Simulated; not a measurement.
**HfSnO4: from a guess to a relaxed structure**

Where does this trial cell of HfSnO4 go when cell and atoms are let free?

Method: DFT PBE, scalar-relativistic, plane waves, PAW.

### 1 The structure to begin with

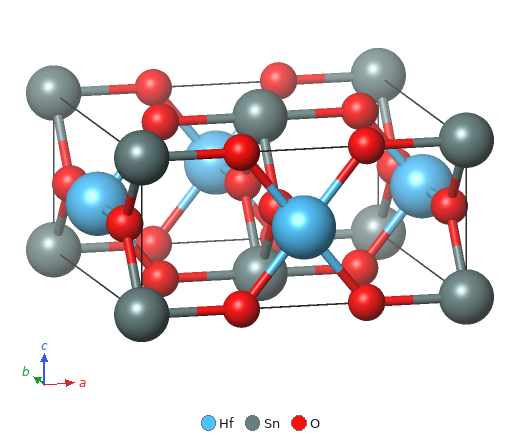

Start, viewed slightly off an axis; hafnium blue, tin teal, oxygen red. Atoms on the faces are drawn again on the opposite ones. The cell drawn here is the conventional one.

Structure file:

```
CELL_PARAMETERS angstrom
3.53406 -3.53406 0.00000
3.53406 3.53406 0.00000
0.00000 0.00000 3.36131
ATOMIC_POSITIONS crystal
Hf 0.50000 0.50000 0.50000
Sn 0.00000 0.00000 0.00000
O 0.69290 0.30710 0.00000
O 0.19290 0.19290 0.50000
O 0.30710 0.69290 0.00000
O 0.80710 0.80710 0.50000
```

The start is an ordering of an alloy on its end members' structure types: elements ordered on the sites of the SnO2 type, Hf/Sn on Sn (Cmmm, No. 65).

### 2 The guess as it stands, on a coarse mesh

Contents of input.yaml:

```yaml
crystal:
  lattice:
    - [3.53406151, -3.53406151, 0.0]
    - [3.53406151, 3.53406151, 0.0]
    - [0.0, 0.0, 3.3613055]
  atoms:
    - { symbol: Hf, position: [0.5, 0.5, 0.5] }
    - { symbol: Sn, position: [0.0, 0.0, 0.0] }
    - { symbol: O, position: [0.6929, 0.3071, 0.0] }
    - { symbol: O, position: [0.1929, 0.1929, 0.5] }
    - { symbol: O, position: [0.3071, 0.6929, 0.0] }
    - { symbol: O, position: [0.8071, 0.8071, 0.5] }
basis:
  ecutwfc: 420
kpoints:
  mp_grid: { grid: [4, 4, 6] }
hamiltonian:
  xc: pbe
scf:
  occupations: { method: gaussian, width: 0.1 }
  lower_state_search: "off"
output:
  forces: true
  stress: true
  eigenvalues: true
```

Started as:

```console
dft run input.yaml --threads 1 --pin off --max-ram 2560MiB --backend cpu --events-out ev --progress --plain --runs-dir out
```

Log, shortened:

```text
[...]
SCF converged after 7 iterations
Free energy (F): -24020.161435 eV
[...]
E sigma→0 (E₀):  -24020.161435 eV
Fermi energy:    9.696957 eV
[...]
--- Forces (eV/Å), atoms counted from 1 ---
  atom   1  Hf     0.00000000     0.00000000    -0.00000000
  atom   2  Sn     0.00000000     0.00000000     0.00000000
  atom   3  O     -0.00000000     0.38512497     0.00000000
  atom   4  O      0.07700968     0.00000000     0.00000000
  atom   5  O      0.00000000    -0.38512497    -0.00000000
  atom   6  O     -0.07700968     0.00000000    -0.00000000
[...]
--- Stress (GPa, compression-positive) ---
      -11.597849      -0.000000       0.000000
       -0.000000     -13.991277      -0.000000
        0.000000      -0.000000     -19.855059
  P = ⅓ Tr σ = -15.1481 GPa (-151.481 kbar)
--- Band table (eV; the first three rows and the last of 28) ---
[...]
```

Run time: 1.9 s. Hardware: 1 thread of AMD EPYC 9R45 (Zen 5), shared host; peak memory 0.42 GiB.

From the probe: pressure -15.1 GPa, largest force 0.39 eV/Å, gap on this mesh 1.38 eV. A cheap, loose relaxation comes first.

### 3 Rough relaxation on the coarse mesh

Changes to input.yaml since step 2:

```diff
@@ -25 +25,6 @@
   eigenvalues: true
+relax:
+  adjacent_minimum: "off"
+  f_tol: 0.04
+  max_steps: 70
+  cell: { stress_tol: 0.4 }
```

Started as:

```console
dft run input.yaml --threads 1 --pin off --max-ram 2560MiB --backend cpu --events-out ev --progress --plain --runs-dir out
```

Log:

```text
Warning: RAYON_NUM_THREADS=1 ignored (pool sized by the plan → 1); use --threads N
Engine: dft, x86_64-unknown-linux-gnu
Pseudopotentials: kind: paw
Pseudopotential: Hf, paw, valence charge 26, recommended cutoff 420 eV (normal), Hf.paw
Pseudopotential: Sn, paw, valence charge 14, recommended cutoff 420 eV (normal), Sn.paw
Pseudopotential: O, paw, valence charge 6, recommended cutoff 420 eV (normal), O.paw
Functional definition: PBE
  parameter kappa = 0.804
  parameter beta = 0.06672455060314922
  exchange = pbe_x(kappa = kappa, mu = beta*pi^2/3)
  correlation = pbe_c(beta = beta)
Crystal: 6 atoms, lattice volume = 83.963 Å³
Basis set: ecut = 420 eV, 1623 PW (Γ), exchange–correlation on 72×72×48 points (8 copies of the dense FFT grid, shifted against one another)
Bands: 39, of which v1, the nominal top of the filled ones, is band 32 counted from 1 (31 counted from 0)
Symmetry: 8 space group operations
Space group: Cmmm (ITA 65), of the structure as read, at distance tolerance 4.4e-5 Å
k-points: 28 of 96
Non-local potential: Hf, projectors of the file, l = 0: 3, l = 1: 2, l = 2: 2, l = 3: 3
Non-local potential: Sn, projectors of the file, l = 0: 2, l = 1: 2, l = 2: 2, l = 3: 2
Non-local potential: O, projectors of the file, l = 0: 2, l = 1: 2, l = 2: 1
PAW form: soft (Blöchl's): semilocal exchange-correlation on the pseudo side does not see the compensation charge
PAW one-centre angular grid: Hf, 590 points (default); XC on 64 Gauss nodes
PAW one-centre angular grid: Sn, 590 points (default); XC on 64 Gauss nodes
PAW one-centre angular grid: O, 110 points (default); XC on 64 Gauss nodes
Initial density: superposition of atomic densities (neutral atoms: chi_scale 0, normalization atom), corrected by the library's trained network
Initial wavefunctions: pseudopotential atomic-orbital guess
Functional: x = pbe(κ = 0.804, μ = 0.2195149727645171), c = pbe(β = 0.06672455060314922)
SCF iter   1: F=—  HF=-24020.161600 eV  |F-HF|=—  |Δ(HF+E_count)|=         —  Δρ=3.18e-3  dr2=7.11e-3  ethr=1.77e-3  ⟨swp⟩=6.0  Hψ=4179  notcnv=0  defer=2
preconditioner: auto → Resta (q_TF=auto, 2.608 Å⁻¹)  ε∞=4.2  [insulator: Δε(μ)=1.412 eV  Ē_g=17.779 eV  σ=0.100 eV  W_gap=1.00  n_scr=30 (ndim 8)  ℏωp=31.9 eV  f_vac=0.084  D(μ)=0.00/eV (n_scr^D=0)  ε∞_Penn≈4.2]
SCF iter   2: F=—  HF=-24020.161624 eV  |F-HF|=—  |Δ(HF+E_count)|=   2.41e-5  Δρ=1.73e-3  dr2=1.42e-3  ethr=1.11e-5  ⟨swp⟩=2.0  Hψ=1944  notcnv=0  defer=2
SCF iter   3: F=—  HF=-24020.161607 eV  |F-HF|=—  |Δ(HF+E_count)|=   1.74e-5  Δρ=7.79e-4  dr2=4.32e-4  ethr=2.22e-6  ⟨swp⟩=2.0  Hψ=1527  notcnv=0  defer=2
SCF iter   4: F=—  HF=-24020.161596 eV  |F-HF|=—  |Δ(HF+E_count)|=   1.05e-5  Δρ=1.26e-4  dr2=1.17e-5  ethr=6.75e-7  ⟨swp⟩=2.1  Hψ=1408  notcnv=0  defer=2
SCF iter   5: F=—  HF=-24020.161435 eV  |F-HF|=—  |Δ(HF+E_count)|=   1.61e-4  Δρ=6.70e-5  dr2=3.34e-6  ethr=1.82e-8  ⟨swp⟩=2.0  Hψ=1901  notcnv=0  defer=2
SCF iter   6: F=—  HF=-24020.161435 eV  |F-HF|=—  |Δ(HF+E_count)|=   2.65e-7  Δρ=2.21e-5  dr2=4.02e-7  ethr=5.21e-9  ⟨swp⟩=2.1  Hψ=1860  notcnv=0  defer=2
SCF iter   7: F=-24020.161435 eV  HF=-24020.161435 eV  |F-HF|=3.81e-8  |Δ(HF+E_count)|=   1.35e-7  Δρ=6.67e-6  dr2=3.66e-8  ethr=1.56e-10  ⟨swp⟩=9.1  Hψ=4667  notcnv=0
SCF 1 converged in 7 iterations: F = -24020.161435 eV  dr2 = 3.66e-8
relax step   1: F+E_penalty+E_count = -24020.16143540 eV  Δ(F+E_penalty+E_count) = +0.000e0 eV  max|allowed force component| = 3.851e-1 eV/Å  Δτ_max = 0.0000 Å  P = -15.148 GPa  Ω = 83.963 Å³  (7 SCF iters, dr2 threshold 1.00e-7 eV, accepted)
Crystal: 6 atoms, lattice volume = 75.835 Å³
Basis set: ecut = 420 eV, 1471 PW (Γ), exchange–correlation on 72×72×48 points (8 copies of the dense FFT grid, shifted against one another)
Initial density: handed on by an earlier stage of this run
Initial wavefunctions: those handed on with the density
iter 1 solved again at ethr=4.41e-4 eV; its pass at ethr=3.10e-3 eV (dr2=2.83e-1 eV) is discarded
SCF iter   1: F=—  HF=-24020.658628 eV  |F-HF|=—  |Δ(HF+E_count)|=         —  Δρ=1.50e-2  dr2=2.82e-1  ethr=4.41e-4  ⟨swp⟩=1.1  Hψ=5505  notcnv=0
preconditioner: auto → Resta (q_TF=auto, 2.652 Å⁻¹)  ε∞=4.3  [insulator: Δε(μ)=2.236 eV  Ē_g=18.502 eV  σ=0.100 eV  W_gap=1.00  n_scr=22 (ndim 8)  ℏωp=33.6 eV  f_vac=0.052  D(μ)=0.00/eV (n_scr^D=0)  ε∞_Penn≈4.3]
SCF iter   2: F=—  HF=-24020.584840 eV  |F-HF|=—  |Δ(HF+E_count)|=   7.38e-2  Δρ=6.11e-3  dr2=6.03e-2  ethr=4.41e-4  ⟨swp⟩=2.1  Hψ=1573  notcnv=0
SCF iter   3: F=—  HF=-24020.567784 eV  |F-HF|=—  |Δ(HF+E_count)|=   1.71e-2  Δρ=2.88e-3  dr2=7.80e-3  ethr=9.42e-5  ⟨swp⟩=2.1  Hψ=1817  notcnv=0
SCF iter   4: F=—  HF=-24020.566003 eV  |F-HF|=—  |Δ(HF+E_count)|=   1.78e-3  Δρ=1.12e-3  dr2=1.09e-3  ethr=1.22e-5  ⟨swp⟩=2.0  Hψ=2057  notcnv=0  defer=3
SCF iter   5: F=—  HF=-24020.566522 eV  |F-HF|=—  |Δ(HF+E_count)|=   5.20e-4  Δρ=7.10e-4  dr2=3.48e-4  ethr=1.70e-6  ⟨swp⟩=2.0  Hψ=1758  notcnv=0  defer=4
SCF iter   6: F=—  HF=-24020.566379 eV  |F-HF|=—  |Δ(HF+E_count)|=   1.44e-4  Δρ=1.42e-4  dr2=1.23e-5  ethr=5.43e-7  ⟨swp⟩=2.0  Hψ=1952  notcnv=0  defer=4
SCF iter   7: F=—  HF=-24020.566391 eV  |F-HF|=—  |Δ(HF+E_count)|=   1.22e-5  Δρ=1.10e-4  dr2=8.38e-6  ethr=1.92e-8  ⟨swp⟩=2.0  Hψ=1952  notcnv=0  defer=4
SCF iter   8: F=—  HF=-24020.566394 eV  |F-HF|=—  |Δ(HF+E_count)|=   3.36e-6  Δρ=4.25e-5  dr2=1.20e-6  ethr=1.31e-8  ⟨swp⟩=2.0  Hψ=1649  notcnv=0  defer=4
SCF iter   9: F=-24020.566395 eV  HF=-24020.566395 eV  |F-HF|=5.05e-8  |Δ(HF+E_count)|=   5.90e-7  Δρ=7.90e-6  dr2=4.37e-8  ethr=9.37e-10  ⟨swp⟩=8.6  Hψ=5163  notcnv=0
SCF 2 converged in 9 iterations: F = -24020.566395 eV  dr2 = 4.37e-8
relax step   2: F+E_penalty+E_count = -24020.56639476 eV  Δ(F+E_penalty+E_count) = -4.050e-1 eV  max|allowed force component| = 4.869e-1 eV/Å  Δτ_max = 0.0305 Å  P = +2.719 GPa  Ω = 75.835 Å³  energy of the carried Pulay correction = +3.771e-2 eV  (9 SCF iters, dr2 threshold 6.00e-7 eV, accepted)
Crystal: 6 atoms, lattice volume = 76.681 Å³
Basis set: ecut = 420 eV, 1495 PW (Γ), exchange–correlation on 72×72×48 points (8 copies of the dense FFT grid, shifted against one another)
iter 1 solved again at ethr=1.80e-5 eV; its pass at ethr=3.10e-3 eV (dr2=1.15e-2 eV) is discarded
SCF iter   1: F=—  HF=-24020.586786 eV  |F-HF|=—  |Δ(HF+E_count)|=         —  Δρ=3.41e-3  dr2=1.19e-2  ethr=1.80e-5  ⟨swp⟩=1.1  Hψ=5707  notcnv=0
preconditioner: auto → Resta (q_TF=auto, 2.647 Å⁻¹)  ε∞=4.3  [insulator: Δε(μ)=2.137 eV  Ē_g=18.348 eV  σ=0.100 eV  W_gap=1.00  n_scr=22 (ndim 8)  ℏωp=33.4 eV  f_vac=0.071  D(μ)=0.00/eV (n_scr^D=0)  ε∞_Penn≈4.3]
SCF iter   2: F=—  HF=-24020.584333 eV  |F-HF|=—  |Δ(HF+E_count)|=   2.45e-3  Δρ=1.62e-3  dr2=2.30e-3  ethr=1.80e-5  ⟨swp⟩=2.0  Hψ=1378  notcnv=0
SCF iter   3: F=—  HF=-24020.583841 eV  |F-HF|=—  |Δ(HF+E_count)|=   4.92e-4  Δρ=8.36e-4  dr2=5.75e-4  ethr=3.60e-6  ⟨swp⟩=2.0  Hψ=1623  notcnv=0
SCF iter   4: F=—  HF=-24020.583629 eV  |F-HF|=—  |Δ(HF+E_count)|=   2.12e-4  Δρ=2.03e-4  dr2=3.08e-5  ethr=8.98e-7  ⟨swp⟩=2.0  Hψ=1611  notcnv=0
SCF iter   5: F=—  HF=-24020.583647 eV  |F-HF|=—  |Δ(HF+E_count)|=   1.74e-5  Δρ=7.76e-5  dr2=4.10e-6  ethr=4.81e-8  ⟨swp⟩=2.0  Hψ=1984  notcnv=0
SCF iter   6: F=—  HF=-24020.583645 eV  |F-HF|=—  |Δ(HF+E_count)|=   1.51e-6  Δρ=3.37e-5  dr2=6.28e-7  ethr=9.37e-10  ⟨swp⟩=7.4  Hψ=5228  notcnv=0
SCF iter   7: F=-24020.583645 eV  HF=-24020.583645 eV  |F-HF|=6.75e-8  |Δ(HF+E_count)|=   3.60e-8  Δρ=9.36e-6  dr2=6.36e-8  ethr=9.37e-10  ⟨swp⟩=5.1  Hψ=4450  notcnv=0
SCF 3 converged in 7 iterations: F = -24020.583645 eV  dr2 = 6.36e-8
relax step   3: F+E_penalty+E_count = -24020.58364524 eV  Δ(F+E_penalty+E_count) = -1.725e-2 eV  max|allowed force component| = 1.121e-1 eV/Å  Δτ_max = 0.0264 Å  P = -0.103 GPa  Ω = 76.681 Å³  energy of the carried Pulay correction = +3.360e-2 eV  (7 SCF iters, dr2 threshold 6.00e-7 eV, accepted)
[... 10 lines left out ...]
relax step   4: F+E_penalty+E_count = -24020.58517840 eV  Δ(F+E_penalty+E_count) = -1.533e-3 eV  max|allowed force component| = 2.865e-2 eV/Å  Δτ_max = 0.0065 Å  P = -0.152 GPa  Ω = 76.736 Å³  energy of the carried Pulay correction = +3.334e-2 eV  (5 SCF iters, dr2 threshold 6.00e-7 eV, accepted)
[... 10 lines left out ...]
relax step   5: F+E_penalty+E_count = -24020.56448329 eV  Δ(F+E_penalty+E_count) = +2.070e-2 eV  max|allowed force component| = 2.905e-2 eV/Å  Δτ_max = 0.0000 Å  P = -0.651 GPa  Ω = 76.736 Å³  stress off target by 7.20e-1 GPa  SCF on the basis re-selected at this cell (its energy is not comparable with the rows above)  (6 SCF iters)
[... 10 lines left out ...]
relax step   6: F+E_penalty+E_count = -24020.56626857 eV  Δ(F+E_penalty+E_count) = -1.785e-3 eV  max|allowed force component| = 6.937e-3 eV/Å  Δτ_max = 0.0004 Å  P = +0.031 GPa  Ω = 76.470 Å³  energy of the carried Pulay correction = +1.246e-3 eV  (5 SCF iters, dr2 threshold 6.00e-7 eV, accepted)
iter 1 solved again at ethr=2.31e-8 eV; its pass at ethr=3.10e-3 eV (dr2=1.48e-5 eV) is discarded
SCF iter   1: F=—  HF=-24020.565016 eV  |F-HF|=—  |Δ(HF+E_count)|=         —  Δρ=4.61e-5  dr2=6.38e-7  ethr=2.31e-8  ⟨swp⟩=3.9  Hψ=7350  notcnv=0
preconditioner: auto → Resta (q_TF=auto, 2.649 Å⁻¹)  ε∞=4.3  [insulator: Δε(μ)=2.164 eV  Ē_g=18.378 eV  σ=0.100 eV  W_gap=1.00  n_scr=22 (ndim 8)  ℏωp=33.4 eV  f_vac=0.068  D(μ)=0.00/eV (n_scr^D=0)  ε∞_Penn≈4.3]
SCF iter   2: F=—  HF=-24020.564939 eV  |F-HF|=—  |Δ(HF+E_count)|=   7.75e-5  Δρ=1.95e-5  dr2=1.22e-7  ethr=9.96e-10  ⟨swp⟩=2.1  Hψ=1986  notcnv=0
SCF iter   3: F=—  HF=-24020.564939 eV  |F-HF|=—  |Δ(HF+E_count)|=   3.42e-8  Δρ=1.13e-5  dr2=3.24e-8  ethr=1.91e-10  ⟨swp⟩=2.0  Hψ=1622  notcnv=0
SCF iter   4: F=-24020.564939 eV  HF=-24020.564939 eV  |F-HF|=3.24e-10  |Δ(HF+E_count)|=   4.29e-8  Δρ=2.10e-6  dr2=3.32e-9  ethr=6.00e-12  ⟨swp⟩=3.6  Hψ=4759  notcnv=0
SCF 7 converged in 4 iterations: F = -24020.564939 eV  dr2 = 3.32e-9
relax step   7: F+E_penalty+E_count = -24020.56493887 eV  Δ(F+E_penalty+E_count) = +1.330e-3 eV  max|allowed force component| = 6.983e-3 eV/Å  Δτ_max = 0.0000 Å  P = +0.012 GPa  Ω = 76.470 Å³  stress off target by 3.87e-2 GPa  SCF on the basis re-selected at this cell (its energy is not comparable with the rows above)  (4 SCF iters)
basis re-selected at this cell: Δ(F+E_penalty+E_count) = +1.330e-3 eV, ΔP = -0.019 GPa vs the last step (what re-selecting the basis moved, of the pressure what is left beyond the Pulay correction that the steps carried, after the strain that the cell walked since its last selection, with what the two solves' SCF thresholds leave and, on support functions, any second-order correction that the steps lacked; it is no measure of the basis error at this ecutwfc). This SCF's stress stands 3.87e-2 GPa from its target on what of the cell is left free (relax.cell.stress_tol is 4.00e-1 GPa) and its largest allowed force component is 6.98e-3 eV/Å (relax.f_tol is 4.00e-2 eV/Å): within both
SCF converged after 4 iterations
Free energy (F): -24020.564939 eV
Harris-Foulkes:  -24020.564939 eV  (|F-HF|=3.24e-10)
Internal energy: -24020.564939 eV  (E = F + TS)
E sigma→0 (E₀):  -24020.564939 eV
Fermi energy:    11.445730 eV
--- Per-component energies (eV) ---
  E_band       = -177.413015
  E_kinetic    = 1308.695408
  E_local      = -8482.013649  (includes V_loc(G=0)·N_el)
  E_nonlocal   = -1080.009846
  E_hartree    = 3950.848457
  E_xc         = -973.595117
  E_vxc        = -734.412775  (∫ρ·V_xc dr)
  E_paw        = -11707.618444  (= ΣΔE_a)
  E_vpaw       = 908.622566  (= ΣTr[D̂ρ^β])
  E_aug_tail   = 0.009898  (compensation charges beyond the density's cutoff)
  E_ewald      = -7036.881646
  E_smearing   = -0.000000  (= −TS)
  E_closure    = -0.000000  (closes the sum)
  Σ components = -24020.564939   (vs F -24020.564939, Δ=0.00e0)
--- Forces (eV/Å), atoms counted from 1 ---
  atom   1  Hf     0.00000000     0.00000000     0.00000000
  atom   2  Sn    -0.00000000     0.00000000     0.00000000
  atom   3  O      0.00000000     0.00339093     0.00000000
  atom   4  O      0.00698335     0.00000000     0.00000000
  atom   5  O     -0.00000000    -0.00339093     0.00000000
  atom   6  O     -0.00698335    -0.00000000    -0.00000000
  max |Σ_I F_I| component: 8.67e-19 eV/Å
--- Stress (GPa, compression-positive) ---
       -0.035774      -0.000000       0.000000
       -0.000000       0.038676      -0.000000
        0.000000      -0.000000       0.032450
  P = ⅓ Tr σ = 0.0118 GPa (0.118 kbar)
--- Band table (eV; the first three rows and the last of 28) ---
  k-point 0: bands = ["-50.1516", "-18.9945", "-18.8950", "-18.7123", "-10.2936", "-9.7689", "-9.7395", "-9.6419", "-9.5644", "-7.7672", "-6.1064", "-5.9054", "-5.7208", "-0.0104", "-0.0068", "-0.0020", "0.0278", "0.0315", "0.0406", "0.0579", "3.5544", "6.7755", "6.7756", "6.9406", "6.9544", "7.4243", "8.1321", "8.9412", "9.4244", "9.7429", "9.7633", "10.3639", "12.5276", "14.7646", "16.3679", "16.7103", "16.8660", "19.5515", "20.0203"]
  k-point 1: bands = ["-50.1467", "-18.9578", "-18.8848", "-18.8690", "-10.1977", "-9.9211", "-9.7310", "-9.6380", "-9.5858", "-7.5546", "-6.0615", "-5.7833", "-5.6722", "-0.0030", "-0.0021", "0.0026", "0.0264", "0.0284", "0.0333", "0.0449", "3.6744", "6.3533", "6.3954", "7.0132", "7.3785", "7.9476", "7.9871", "8.1990", "8.5532", "9.6206", "9.7411", "10.1720", "13.5136", "15.4789", "16.2711", "16.5774", "17.9138", "18.9741", "19.4136"]
  k-point 2: bands = ["-50.1370", "-19.1657", "-18.8830", "-18.8645", "-10.2254", "-10.0281", "-9.6300", "-9.6293", "-9.6282", "-7.0959", "-6.3695", "-5.6306", "-5.1705", "-0.0076", "0.0064", "0.0097", "0.0163", "0.0210", "0.0322", "0.0487", "3.8107", "5.5099", "6.4986", "6.6096", "7.1999", "7.6725", "7.8931", "8.3294", "8.5444", "9.4286", "9.5084", "9.5801", "15.1303", "16.0622", "16.2182", "16.2607", "18.3344", "19.0240", "20.0671"]
  k-point 27: bands = ["-50.1321", "-19.3051", "-18.8581", "-18.8472", "-10.3628", "-9.9639", "-9.6502", "-9.6217", "-9.5559", "-6.7475", "-6.5915", "-5.5549", "-4.9204", "-0.0116", "0.0073", "0.0105", "0.0130", "0.0139", "0.0563", "0.0668", "3.3961", "5.0526", "5.1519", "6.8489", "6.9315", "7.3879", "8.9461", "9.1312", "9.3712", "9.4043", "9.5662", "9.9239", "15.3989", "15.4766", "15.5955", "16.6428", "18.1360", "18.5744", "20.7109"]
--- Relaxed structure (5 steps of the walk, 5 accepted, 2 SCFs on fresh bases) ---
  F+E_penalty+E_count = -24020.56493887 eV   max|allowed force component| = 6.983e-3 eV/Å   (the final SCF, on the basis selected at the relaxed cell)
  cell:  # Å, volume = 76.4702 Å³
    - [3.455165326504157, -3.4288055349520588, -4.39107281709477e-33]
    - [3.455165326504157, 3.4288055349520588, -4.4687909808058525e-33]
    - [-3.6220321731535556e-33, -3.695952806604681e-35, 3.2273849830830006]
  atoms:
    - { symbol: Hf, position: [0.49999999999999994, 0.49999999999999994, 0.49999999999999994] }
    - { symbol: Sn, position: [-5.62441818645678e-20, -1.0737525628690218e-19, 1.8882669904146411e-34] }
    - { symbol: O, position: [0.694382617521719, 0.30561738247828074, -7.767186472075758e-34] }
    - { symbol: O, position: [0.19433926825552655, 0.19433926825552655, 0.49999999999999994] }
    - { symbol: O, position: [0.30561738247828074, 0.694382617521719, -5.833409978892704e-34] }
    - { symbol: O, position: [0.8056607317444734, 0.8056607317444734, 0.49999999999999994] }
```

Wall time 14 s (1 thread of AMD EPYC 9R45 (Zen 5), shared host); peak memory 0.45 GiB.

The steps of the relaxation:

```csv
step,energy from step 1 (eV/cell),largest force component (eV/Å),pressure (GPa),volume (Å³)
1,0.0000,0.3851,-15.15,83.96
2,-0.4050,0.4869,2.72,75.84
3,-0.4222,0.1121,-0.10,76.68
4,-0.4237,0.0287,-0.15,76.74
5,-0.4030,0.0290,-0.65,76.74
6,-0.4048,0.0069,0.03,76.47
7,-0.4035,0.0070,0.01,76.47
```

Step 1 is the start. Steps 5, 7 each repeat the geometry before them on a plane-wave basis chosen anew, so the energy can jump there without any move.

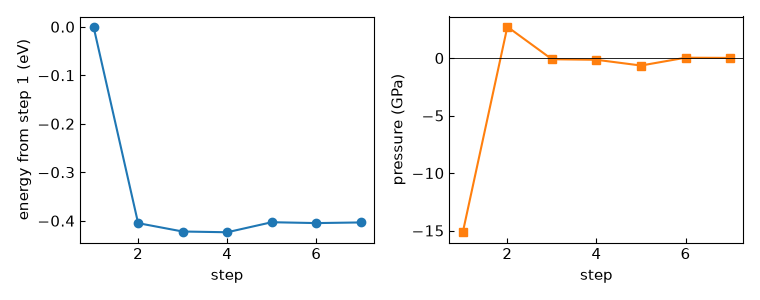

Energy and pressure along the relaxation.

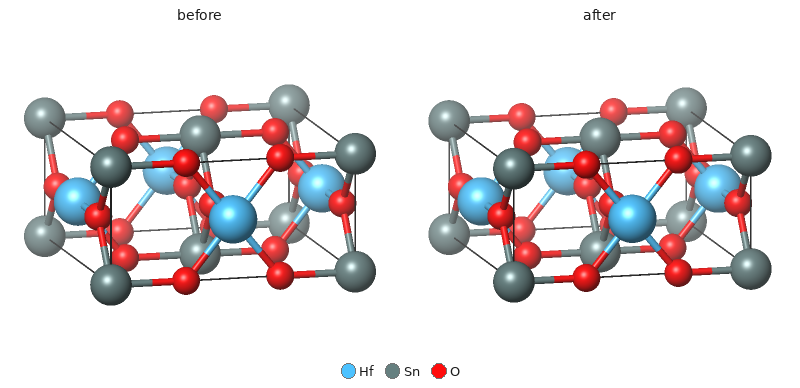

Before and after, at one scale.

Lengths and angles in the start's conventional setting:

|  | before | after | change |
| --- | --- | --- | --- |
| a (Å) | 7.068 | 6.858 | -3.0 % |
| b (Å) | 7.068 | 6.910 | -2.2 % |
| c (Å) | 3.361 | 3.227 | -4.0 % |
| volume (Å³/atom) | 13.99 | 12.75 | -8.9 % |
| shortest distance (Å) | 2.164 | 2.093 | -3.3 % |
| space group (0.01 Å) | Cmmm | Cmmm | same |

Forces and stress were held to the start's 8 operations: a distortion of lower symmetry was not tested.

[end of part 1 of 2]
